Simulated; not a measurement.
# Ca4Pt3: one candidate of a structure search, part 2 of 3

Aim: relax a trial structure of Ca4Pt3 and see where it ends.

DFT PBE, scalar-relativistic, plane waves, PAW. The steps go on from the part before.

### 3 A loose first relaxation

Input file input.yaml:

```yaml
crystal:
  lattice:
    - [4.89221847, 0.0, 0.0]
    - [0.0, 4.89221847, 0.0]
    - [0.0, 0.0, 4.89221847]
  atoms:
    - { symbol: Ca, position: [0.5, 0.5, 0.5] }
    - { symbol: Ca, position: [0.5, 0.0, 0.0] }
    - { symbol: Ca, position: [0.0, 0.5, 0.0] }
    - { symbol: Ca, position: [0.0, 0.0, 0.5] }
    - { symbol: Pt, position: [0.5, 0.5, 0.0] }
    - { symbol: Pt, position: [0.0, 0.5, 0.5] }
    - { symbol: Pt, position: [0.5, 0.0, 0.5] }
basis:
  ecutwfc: 420
kpoints:
  mp_grid: { grid: [4, 4, 4] }
hamiltonian:
  xc: pbe
scf:
  occupations: { method: gaussian, width: 0.1 }
  lower_state_search: "off"
output:
  forces: true
  stress: true
  eigenvalues: true
relax:
  adjacent_minimum: "off"
  f_tol: 0.04
  max_steps: 70
  cell: { stress_tol: 0.4 }
```

Command:

```bash
$ dft run input.yaml --threads 1 --pin off --max-ram 2048MiB --backend cpu --events-out ev --progress --plain --runs-dir out
```

Log:

```text
Warning: RAYON_NUM_THREADS=1 ignored (pool sized by the plan → 1); use --threads N
Engine: dft, aarch64-unknown-linux-gnu
Pseudopotentials: kind: paw
Pseudopotential: Ca, paw, valence charge 10, recommended cutoff 420 eV (normal), Ca.paw
Pseudopotential: Pt, paw, valence charge 18, recommended cutoff 420 eV (normal), Pt.paw
Functional definition: PBE
  parameter kappa = 0.804
  parameter beta = 0.06672455060314922
  exchange = pbe_x(kappa = kappa, mu = beta*pi^2/3)
  correlation = pbe_c(beta = beta)
Crystal: 7 atoms, lattice volume = 117.089 Å³
Basis set: ecut = 420 eV, 2301 PW (Γ), exchange–correlation on 72×72×72 points (8 copies of the dense FFT grid, shifted against one another)
Bands: 57, of which v1, the nominal top of the filled ones, is band 47 counted from 1 (46 counted from 0)
Symmetry: 48 space group operations
Space group: Pm-3m (ITA 221), of the structure as read, at distance tolerance 4.9e-5 Å
k-points: 10 of 64
Non-local potential: Ca, projectors of the file, l = 0: 3, l = 1: 2, l = 2: 2
Non-local potential: Pt, projectors of the file, l = 0: 3, l = 1: 2, l = 2: 2, l = 3: 1
PAW form: soft (Blöchl's): semilocal exchange-correlation on the pseudo side does not see the compensation charge
PAW one-centre angular grid: Ca, 110 points (default); XC on 64 Gauss nodes
PAW one-centre angular grid: Pt, 590 points (default); XC on 64 Gauss nodes
Initial density: superposition of atomic densities (neutral atoms: chi_scale 0, normalization atom), corrected by the library's trained network
Initial wavefunctions: pseudopotential atomic-orbital guess
Functional: x = pbe(κ = 0.804, μ = 0.2195149727645171), c = pbe(β = 0.06672455060314922)
SCF iter   1: F=—  HF=-44830.256260 eV  |F-HF|=—  |Δ(HF+E_count)|=         —  Δρ=5.13e-3  dr2=6.33e-2  ethr=1.77e-3  ⟨swp⟩=9.5  Hψ=2432  notcnv=0
preconditioner: auto → Kerker (q_TF=auto, 2.630 Å⁻¹)  [metal: Δε(μ)=0.066 eV  Ē_g=13.198 eV  σ=0.100 eV  W_gap=0.34  n_scr=32 (ndim 8)  ℏωp=27.0 eV  f_vac=0.000  D(μ)=4.24/eV (n_scr^D=26)]
SCF iter   2: F=—  HF=-44830.255567 eV  |F-HF|=—  |Δ(HF+E_count)|=   6.93e-4  Δρ=3.12e-3  dr2=3.08e-2  ethr=6.73e-5  ⟨swp⟩=1.3  Hψ=663  notcnv=0
SCF iter   3: F=—  HF=-44830.249597 eV  |F-HF|=—  |Δ(HF+E_count)|=   5.97e-3  Δρ=1.21e-3  dr2=2.44e-3  ethr=3.27e-5  ⟨swp⟩=2.1  Hψ=711  notcnv=0
SCF iter   4: F=—  HF=-44830.249322 eV  |F-HF|=—  |Δ(HF+E_count)|=   2.75e-4  Δρ=1.02e-3  dr2=2.01e-3  ethr=2.60e-6  ⟨swp⟩=2.0  Hψ=979  notcnv=0
SCF iter   5: F=—  HF=-44830.248941 eV  |F-HF|=—  |Δ(HF+E_count)|=   3.82e-4  Δρ=1.81e-4  dr2=3.33e-5  ethr=2.14e-6  ⟨swp⟩=2.0  Hψ=712  notcnv=0
SCF iter   6: F=—  HF=-44830.248602 eV  |F-HF|=—  |Δ(HF+E_count)|=   3.39e-4  Δρ=3.27e-5  dr2=1.15e-6  ethr=3.55e-8  ⟨swp⟩=2.0  Hψ=725  notcnv=0
SCF iter   7: F=-44830.248602 eV  HF=-44830.248602 eV  |F-HF|=3.64e-10  |Δ(HF+E_count)|=   2.68e-7  Δρ=7.63e-6  dr2=6.65e-8  ethr=1.06e-10  ⟨swp⟩=8.9  Hψ=2696  notcnv=0
SCF 1 converged in 7 iterations: F = -44830.248602 eV  dr2 = 6.65e-8
relax step   1: F+E_penalty+E_count = -44830.24860228 eV  Δ(F+E_penalty+E_count) = +0.000e0 eV  max|allowed force component| = 8.144e-29 eV/Å  Δτ_max = 0.0000 Å  P = +68.572 GPa  Ω = 117.089 Å³  (7 SCF iters, dr2 threshold 1.00e-7 eV, accepted)
Crystal: 7 atoms, lattice volume = 135.062 Å³
Basis set: ecut = 420 eV, 2601 PW (Γ), exchange–correlation on 72×72×72 points (8 copies of the dense FFT grid, shifted against one another)
Initial density: handed on by an earlier stage of this run
Initial wavefunctions: those handed on with the density
iter 1 solved again at ethr=6.44e-4 eV; its pass at ethr=3.10e-3 eV (dr2=6.05e-1 eV) is discarded
SCF iter   1: F=—  HF=-44836.135264 eV  |F-HF|=—  |Δ(HF+E_count)|=         —  Δρ=1.65e-2  dr2=6.22e-1  ethr=6.44e-4  ⟨swp⟩=1.0  Hψ=2757  notcnv=0
preconditioner: auto → Kerker (q_TF=auto, 2.568 Å⁻¹)  [metal: Δε(μ)=0.027 eV  Ē_g=12.839 eV  σ=0.100 eV  W_gap=0.15  n_scr=32 (ndim 8)  ℏωp=25.2 eV  f_vac=0.000  D(μ)=5.50/eV (n_scr^D=32)]
SCF iter   2: F=—  HF=-44835.993827 eV  |F-HF|=—  |Δ(HF+E_count)|=   1.41e-1  Δρ=6.86e-3  dr2=7.01e-2  ethr=6.44e-4  ⟨swp⟩=2.1  Hψ=850  notcnv=0
SCF iter   3: F=—  HF=-44835.978074 eV  |F-HF|=—  |Δ(HF+E_count)|=   1.58e-2  Δρ=3.04e-3  dr2=1.01e-2  ethr=7.46e-5  ⟨swp⟩=2.1  Hψ=830  notcnv=0  defer=8
SCF iter   4: F=—  HF=-44835.975411 eV  |F-HF|=—  |Δ(HF+E_count)|=   2.66e-3  Δρ=5.38e-4  dr2=5.64e-4  ethr=1.08e-5  ⟨swp⟩=2.9  Hψ=972  notcnv=0  defer=8
SCF iter   5: F=—  HF=-44835.974898 eV  |F-HF|=—  |Δ(HF+E_count)|=   5.13e-4  Δρ=1.34e-4  dr2=6.56e-5  ethr=6.00e-7  ⟨swp⟩=2.0  Hψ=790  notcnv=0  defer=8
SCF iter   6: F=—  HF=-44835.974889 eV  |F-HF|=—  |Δ(HF+E_count)|=   9.33e-6  Δρ=2.94e-5  dr2=2.54e-6  ethr=6.97e-8  ⟨swp⟩=2.0  Hψ=688  notcnv=0  defer=8
SCF iter   7: F=-44835.974888 eV  HF=-44835.974888 eV  |F-HF|=3.70e-9  |Δ(HF+E_count)|=   2.19e-7  Δρ=5.58e-6  dr2=3.44e-8  ethr=7.45e-10  ⟨swp⟩=8.6  Hψ=2308  notcnv=0
SCF 2 converged in 7 iterations: F = -44835.974888 eV  dr2 = 3.44e-8
relax step   2: F+E_penalty+E_count = -44835.97488846 eV  Δ(F+E_penalty+E_count) = -5.726e0 eV  max|allowed force component| = 3.321e-29 eV/Å  Δτ_max = 0.0000 Å  P = +36.721 GPa  Ω = 135.062 Å³  energy of the carried Pulay correction = -4.281e-3 eV  (7 SCF iters, dr2 threshold 7.00e-7 eV, accepted)
Crystal: 7 atoms, lattice volume = 154.786 Å³
Basis set: ecut = 420 eV, 2969 PW (Γ), exchange–correlation on 72×72×72 points (8 copies of the dense FFT grid, shifted against one another)
iter 1 solved again at ethr=7.84e-4 eV; its pass at ethr=3.10e-3 eV (dr2=7.37e-1 eV) is discarded
SCF iter   1: F=—  HF=-44839.355666 eV  |F-HF|=—  |Δ(HF+E_count)|=         —  Δρ=1.64e-2  dr2=7.57e-1  ethr=7.84e-4  ⟨swp⟩=1.0  Hψ=2874  notcnv=0
preconditioner: auto → Kerker (q_TF=auto, 2.511 Å⁻¹)  [metal: Δε(μ)=0.063 eV  Ē_g=12.503 eV  σ=0.100 eV  W_gap=0.34  n_scr=32 (ndim 8)  ℏωp=23.5 eV  f_vac=0.000  D(μ)=5.22/eV (n_scr^D=32)]
SCF iter   2: F=—  HF=-44839.190494 eV  |F-HF|=—  |Δ(HF+E_count)|=   1.65e-1  Δρ=6.28e-3  dr2=6.92e-2  ethr=7.84e-4  ⟨swp⟩=2.2  Hψ=851  notcnv=0
SCF iter   3: F=—  HF=-44839.175379 eV  |F-HF|=—  |Δ(HF+E_count)|=   1.51e-2  Δρ=3.03e-3  dr2=1.33e-2  ethr=7.37e-5  ⟨swp⟩=1.9  Hψ=719  notcnv=0  defer=1
SCF iter   4: F=—  HF=-44839.171656 eV  |F-HF|=—  |Δ(HF+E_count)|=   3.72e-3  Δρ=5.59e-4  dr2=7.58e-4  ethr=1.41e-5  ⟨swp⟩=3.0  Hψ=995  notcnv=0  defer=1
SCF iter   5: F=—  HF=-44839.171572 eV  |F-HF|=—  |Δ(HF+E_count)|=   8.36e-5  Δρ=1.21e-4  dr2=5.20e-5  ethr=8.07e-7  ⟨swp⟩=2.0  Hψ=784  notcnv=0  defer=1
SCF iter   6: F=—  HF=-44839.171269 eV  |F-HF|=—  |Δ(HF+E_count)|=   3.03e-4  Δρ=5.46e-5  dr2=1.01e-5  ethr=5.54e-8  ⟨swp⟩=2.1  Hψ=752  notcnv=0  defer=1
SCF iter   7: F=-44839.171268 eV  HF=-44839.171268 eV  |F-HF|=4.22e-8  |Δ(HF+E_count)|=   1.32e-6  Δρ=9.23e-6  dr2=1.57e-7  ethr=7.45e-10  ⟨swp⟩=8.0  Hψ=2564  notcnv=0
SCF 3 converged in 7 iterations: F = -44839.171268 eV  dr2 = 1.57e-7
relax step   3: F+E_penalty+E_count = -44839.17126773 eV  Δ(F+E_penalty+E_count) = -3.196e0 eV  max|allowed force component| = 1.059e-28 eV/Å  Δτ_max = 0.0000 Å  P = +17.084 GPa  Ω = 154.786 Å³  energy of the carried Pulay correction = -8.335e-3 eV  (7 SCF iters, dr2 threshold 7.00e-7 eV, accepted)
[... 12 lines left out ...]
relax step   4: F+E_penalty+E_count = -44840.52713076 eV  Δ(F+E_penalty+E_count) = -1.356e0 eV  max|allowed force component| = 5.924e-29 eV/Å  Δτ_max = 0.0000 Å  P = +4.076 GPa  Ω = 176.306 Å³  energy of the carried Pulay correction = -1.215e-2 eV  (6 SCF iters, dr2 threshold 7.00e-7 eV, accepted)
[... 11 lines left out ...]
relax step   5: F+E_penalty+E_count = -44840.63386548 eV  Δ(F+E_penalty+E_count) = -1.067e-1 eV  max|allowed force component| = 2.892e-29 eV/Å  Δτ_max = 0.0000 Å  P = +0.301 GPa  Ω = 184.326 Å³  energy of the carried Pulay correction = -1.343e-2 eV  (6 SCF iters, dr2 threshold 7.00e-7 eV, accepted)
[... 12 lines left out ...]
relax step   6: F+E_penalty+E_count = -44840.90965856 eV  Δ(F+E_penalty+E_count) = -2.758e-1 eV  max|allowed force component| = 2.183e-29 eV/Å  Δτ_max = 0.0000 Å  P = +3.058 GPa  Ω = 184.326 Å³  stress off target by 3.06e0 GPa  SCF on the basis re-selected at this cell (its energy is not comparable with the rows above)  (7 SCF iters)
[... 12 lines left out ...]
relax step   7: F+E_penalty+E_count = -44840.99620378 eV  Δ(F+E_penalty+E_count) = -8.655e-2 eV  max|allowed force component| = 1.841e-29 eV/Å  Δτ_max = 0.0000 Å  P = +1.072 GPa  Ω = 191.218 Å³  energy of the carried Pulay correction = -9.755e-4 eV  (6 SCF iters, dr2 threshold 7.00e-7 eV, accepted)
[... 11 lines left out ...]
relax step   8: F+E_penalty+E_count = -44841.00968188 eV  Δ(F+E_penalty+E_count) = -1.348e-2 eV  max|allowed force component| = 3.497e-29 eV/Å  Δτ_max = 0.0000 Å  P = +0.025 GPa  Ω = 195.436 Å³  energy of the carried Pulay correction = -1.692e-3 eV  (6 SCF iters, dr2 threshold 7.00e-7 eV, accepted)
iter 1 solved again at ethr=1.24e-6 eV; its pass at ethr=3.10e-3 eV (dr2=1.16e-3 eV) is discarded
SCF iter   1: F=—  HF=-44841.010640 eV  |F-HF|=—  |Δ(HF+E_count)|=         —  Δρ=1.07e-4  dr2=2.88e-6  ethr=1.24e-6  ⟨swp⟩=2.7  Hψ=3811  notcnv=0
eigensolver tolerance schedule: the retry pair's looser diagonalisation over-reported the residual by 401.76 of it (diagonalisation noise at 0.19 of the residual, at the tolerance the schedule requests for it); recorded, not acted on — ethr = c·dr2/N_el stays at c = 1.0e-1
preconditioner: auto → Resta (q_TF=auto, 2.415 Å⁻¹)  ε∞=14.2  [insulator: Δε(μ)=0.155 eV  Ē_g=4.501 eV  σ=0.100 eV  W_gap=0.70  n_scr=32 (ndim 8)  ℏωp=16.4 eV  f_vac=0.000  D(μ)=2.99/eV (n_scr^D=18)  ε∞_Penn≈14.2]
SCF iter   2: F=—  HF=-44841.010817 eV  |F-HF|=—  |Δ(HF+E_count)|=   1.78e-4  Δρ=5.40e-5  dr2=6.94e-7  ethr=3.07e-9  ⟨swp⟩=2.0  Hψ=1011  notcnv=0
SCF iter   3: F=—  HF=-44841.010838 eV  |F-HF|=—  |Δ(HF+E_count)|=   2.05e-5  Δρ=1.13e-5  dr2=1.37e-7  ethr=7.39e-10  ⟨swp⟩=2.1  Hψ=1004  notcnv=0
SCF iter   4: F=-44841.010838 eV  HF=-44841.010838 eV  |F-HF|=1.42e-9  |Δ(HF+E_count)|=   6.66e-7  Δρ=1.54e-6  dr2=4.19e-9  ethr=4.77e-12  ⟨swp⟩=6.7  Hψ=2735  notcnv=0
SCF 9 converged in 4 iterations: F = -44841.010838 eV  dr2 = 4.19e-9
relax step   9: F+E_penalty+E_count = -44841.01083848 eV  Δ(F+E_penalty+E_count) = -1.157e-3 eV  max|allowed force component| = 1.732e-29 eV/Å  Δτ_max = 0.0000 Å  P = +0.011 GPa  Ω = 195.436 Å³  stress off target by 1.05e-2 GPa  SCF on the basis re-selected at this cell (its energy is not comparable with the rows above)  (4 SCF iters)
basis re-selected at this cell: Δ(F+E_penalty+E_count) = -1.157e-3 eV, ΔP = -0.015 GPa vs the last step (what re-selecting the basis moved, of the pressure what is left beyond the Pulay correction that the steps carried, after the strain that the cell walked since its last selection, with what the two solves' SCF thresholds leave and, on support functions, any second-order correction that the steps lacked; it is no measure of the basis error at this ecutwfc). This SCF's stress stands 1.05e-2 GPa from its target on what of the cell is left free (relax.cell.stress_tol is 4.00e-1 GPa) and its largest allowed force component is 1.73e-29 eV/Å (relax.f_tol is 4.00e-2 eV/Å): within both
SCF converged after 4 iterations
Free energy (F): -44841.010838 eV
Harris-Foulkes:  -44841.010838 eV  (|F-HF|=1.42e-9)
Internal energy: -44840.995874 eV  (E = F + TS)
E sigma→0 (E₀):  -44841.003356 eV
Entropy (-TS):   -0.014965 eV (-2.138 meV/atom)
Fermi energy:    9.007362 eV
--- Per-component energies (eV) ---
  E_band       = -1596.052415
  E_kinetic    = 3039.904049
  E_local      = -11318.669784  (includes V_loc(G=0)·N_el)
  E_nonlocal   = 859.516492
  E_hartree    = 4276.939525
  E_xc         = -1335.733308
  E_vxc        = -1594.384436  (∫ρ·V_xc dr)
  E_paw        = -31800.983063  (= ΣΔE_a)
  E_vpaw       = -1136.302094  (= ΣTr[D̂ρ^β])
  E_aug_tail   = 0.000593  (compensation charges beyond the density's cutoff)
  E_ewald      = -8561.970377
  E_smearing   = -0.014965  (= −TS)
  E_closure    = 0.000000  (closes the sum)
  Σ components = -44841.010838   (vs F -44841.010838, Δ=0.00e0)
--- Forces (eV/Å), atoms counted from 1 ---
  atom   1  Ca     0.00000000     0.00000000     0.00000000
  atom   2  Ca    -0.00000000     0.00000000    -0.00000000
  atom   3  Ca     0.00000000     0.00000000    -0.00000000
  atom   4  Ca     0.00000000    -0.00000000     0.00000000
  atom   5  Pt     0.00000000    -0.00000000     0.00000000
  atom   6  Pt    -0.00000000     0.00000000    -0.00000000
  atom   7  Pt    -0.00000000     0.00000000    -0.00000000
  max |Σ_I F_I| component: 2.50e-29 eV/Å
--- Stress (GPa, compression-positive) ---
        0.010521       0.000000       0.000000
        0.000000       0.010521      -0.000000
        0.000000      -0.000000       0.010521
  P = ⅓ Tr σ = 0.0105 GPa (0.105 kbar)
--- Band table (eV; the first three rows and the last of 10) ---
  k-point 0: bands = ["-88.2185", "-88.2184", "-88.2184", "-42.5031", "-42.5031", "-42.5031", "-42.5029", "-42.5029", "-42.5029", "-42.4603", "-42.4603", "-42.4603", "-31.8277", "-31.8203", "-31.8203", "-31.0283", "-12.9306", "-12.9306", "-12.9306", "-12.8190", "-12.8190", "-12.8190", "-12.8174", "-12.8174", "-12.8174", "-12.0928", "-12.0928", "-12.0928", "3.7906", "5.9475", "5.9475", "5.9475", "5.9701", "5.9701", "6.3008", "6.4395", "6.4395", "6.6253", "6.7301", "6.7301", "6.7301", "7.0685", "7.0685", "7.4959", "7.4959", "7.4959", "9.2385", "9.5822", "9.5822", "9.5822", "12.3501", "12.3501", "12.3501", "13.4845", "13.4845", "13.4845", "13.5750"]
  k-point 1: bands = ["-88.2185", "-88.2184", "-88.2184", "-42.5032", "-42.5031", "-42.5031", "-42.5030", "-42.5029", "-42.5029", "-42.4604", "-42.4603", "-42.4603", "-31.8264", "-31.8211", "-31.8197", "-31.0277", "-12.9286", "-12.9286", "-12.9271", "-12.8313", "-12.8262", "-12.8205", "-12.8205", "-12.8180", "-12.8180", "-12.1033", "-12.0935", "-12.0935", "4.1064", "5.7759", "6.0027", "6.1210", "6.1210", "6.2022", "6.3625", "6.4822", "6.5651", "6.6674", "6.7294", "6.7699", "6.7699", "7.0194", "7.0357", "7.2462", "7.2462", "7.4969", "8.9279", "9.8650", "9.8650", "10.2687", "11.7904", "11.7904", "12.1150", "12.3495", "12.7500", "12.9992", "12.9992"]
  k-point 2: bands = ["-88.2184", "-88.2184", "-88.2184", "-42.5032", "-42.5030", "-42.5030", "-42.5030", "-42.5030", "-42.5030", "-42.4604", "-42.4603", "-42.4603", "-31.8241", "-31.8228", "-31.8192", "-31.0272", "-12.9266", "-12.9266", "-12.9226", "-12.8447", "-12.8351", "-12.8226", "-12.8226", "-12.8181", "-12.8181", "-12.1136", "-12.0941", "-12.0941", "4.6791", "5.2393", "6.0710", "6.3793", "6.4013", "6.4572", "6.4572", "6.4875", "6.5915", "6.6893", "6.6893", "6.8066", "6.9307", "6.9572", "6.9694", "6.9694", "7.0988", "7.4979", "8.9530", "10.2813", "10.2813", "11.0516", "11.1897", "11.1897", "11.3022", "11.4691", "12.1817", "12.3488", "12.6241"]
  k-point 9: bands = ["-88.2184", "-88.2184", "-88.2184", "-42.5042", "-42.5042", "-42.5042", "-42.5020", "-42.5020", "-42.5020", "-42.4626", "-42.4594", "-42.4594", "-31.8205", "-31.8205", "-31.8205", "-31.0250", "-12.9742", "-12.8977", "-12.8977", "-12.8703", "-12.8703", "-12.8703", "-12.8122", "-12.8122", "-12.8122", "-12.1120", "-12.1120", "-12.1120", "5.9264", "5.9264", "5.9264", "6.3001", "6.7828", "6.7828", "6.7828", "7.0098", "7.0098", "7.0098", "7.0636", "7.0636", "7.3369", "7.3369", "7.3369", "7.8935", "7.8935", "7.8935", "7.9677", "8.1445", "8.1445", "8.1445", "10.4216", "11.3003", "11.3003", "11.3003", "11.5615", "11.5615", "11.8881"]
--- Relaxed structure (7 steps of the walk, 7 accepted, 2 SCFs on fresh bases) ---
  F+E_penalty+E_count = -44841.01083848 eV   max|allowed force component| = 1.732e-29 eV/Å   (the final SCF, on the basis selected at the relaxed cell)
  cell:  # Å, volume = 195.4363 Å³
    - [5.803211206514405, -2.7925984193614916e-33, -8.08890576642639e-33]
    - [-1.765435782354966e-33, 5.803211206514405, -2.0543252740130515e-33]
    - [-7.061743129419864e-33, -2.5679065925163142e-33, 5.803211206514405]
  atoms:
    - { symbol: Ca, position: [0.5, 0.5, 0.5] }
    - { symbol: Ca, position: [0.5, -1.955180840726643e-46, -1.2145042842658937e-47] }
    - { symbol: Ca, position: [-5.221513137636113e-47, 0.5, -7.034716716962659e-48] }
    - { symbol: Ca, position: [2.068933706788167e-46, -6.016927915359551e-46, 0.5] }
    - { symbol: Pt, position: [0.5, 0.5, -1.8217564263988406e-46] }
    - { symbol: Pt, position: [5.248026963560228e-46, 0.5, 0.5] }
    - { symbol: Pt, position: [0.5, -2.2066345446521167e-47, 0.5] }
```

Run time: 51 s. Hardware: 1 thread of Arm Neoverse V1, shared host; peak memory 0.43 GiB.

The steps of the relaxation:

```csv
step,energy from step 1 (eV/cell),largest force component (eV/Å),pressure (GPa),volume (Å³)
1,0.0000,0.0000,68.57,117.09
2,-5.7263,0.0000,36.72,135.06
3,-8.9227,0.0000,17.08,154.79
4,-10.2785,0.0000,4.08,176.31
5,-10.3853,0.0000,0.30,184.33
6,-10.6611,0.0000,3.06,184.33
7,-10.7476,0.0000,1.07,191.22
8,-10.7611,0.0000,0.03,195.44
9,-10.7622,0.0000,0.01,195.44
```

Step 1 is the start. Steps 6, 9 each repeat the geometry before them on a plane-wave basis chosen anew, so the energy can jump there without any move.

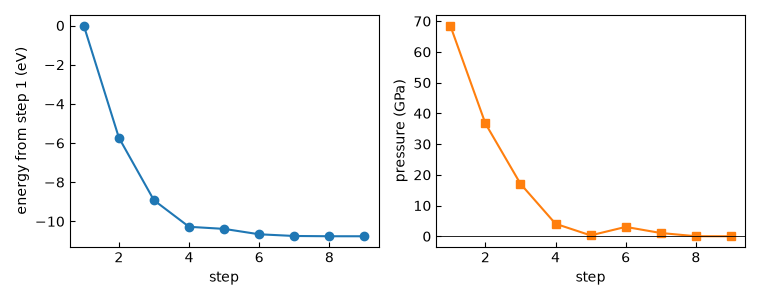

Energy and pressure along the relaxation.

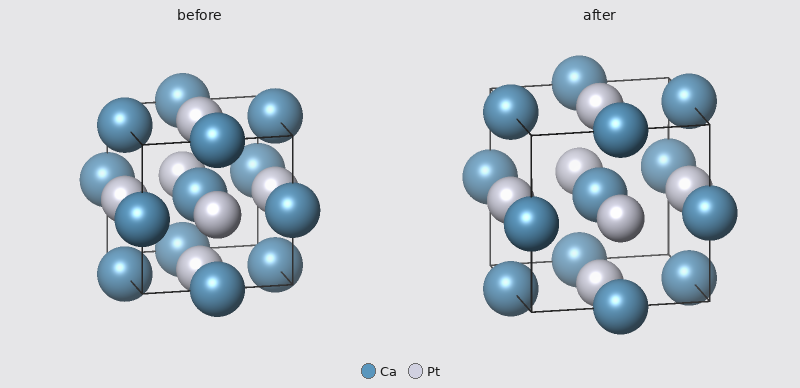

Before and after, at one scale.

|  | before | after | change |
| --- | --- | --- | --- |
| a (Å) | 4.892 | 5.803 | +18.6 % |
| b (Å) | 4.892 | 5.803 | +18.6 % |
| c (Å) | 4.892 | 5.803 | +18.6 % |
| volume (Å³/atom) | 16.73 | 27.92 | +66.9 % |
| shortest distance (Å) | 2.446 | 2.902 | +18.6 % |
| space group (0.01 Å) | Pm-3m | Pm-3m | same |

The run keeps the 48 symmetry operations of the start, so it could not have lowered the symmetry.

(Part 2 of 3 ends here.)
